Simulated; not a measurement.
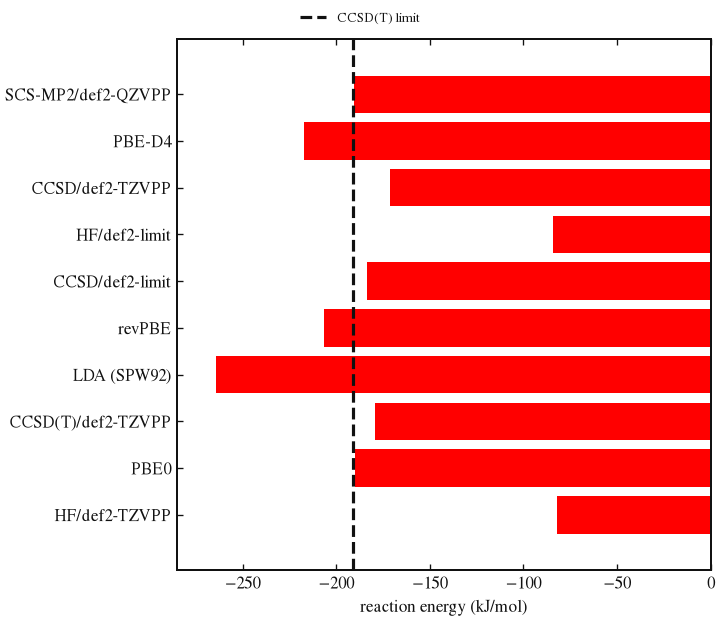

Electronic reaction energy of Si₂NH₇ ([SiH3]N[SiH3]) + F ([F]) [doublet] → Si₂NH₆ ([SiH2]N[SiH3]) [doublet] + HF (F) (SMILES in brackets) at several levels (functionals in def2-TZVPP unless a basis is named), isolated molecules at PBE0-D4 triple-zeta geometries, minima by their frequencies, no zero-point or thermal terms. The line is frozen-core CCSD(T) at the basis limit (MP2 extrapolated from triple and quadruple zeta, plus CCSD(T) less MP2 in a smaller set). No dispersion term is added to revPBE and PBE0. The distance of SCS-MP2/def2-QZVPP, CCSD/def2-TZVPP and CCSD(T)/def2-TZVPP to the limit includes basis error. The limit lies 11.9 kJ/mol from CCSD(T)/def2-TZVPP, so the line itself is uncertain by a part of that.

### What do zero-point energy and temperature add?

Zero-point change −0.1 kJ/mol; at 298.15 K and 1 bar the CCSD(T) limit plus thermal terms gives an enthalpy of reaction of −189.6 and a free energy of −191.3 kJ/mol (harmonic PBE0-D4 modes, ideal gas).

### Which level comes closest to the line (CCSD(T) limit), and which misses most?

Closest SCS-MP2/def2-QZVPP (−190.4 kJ/mol), against −191.3 kJ/mol; farthest HF/def2-TZVPP (−82.2 kJ/mol).
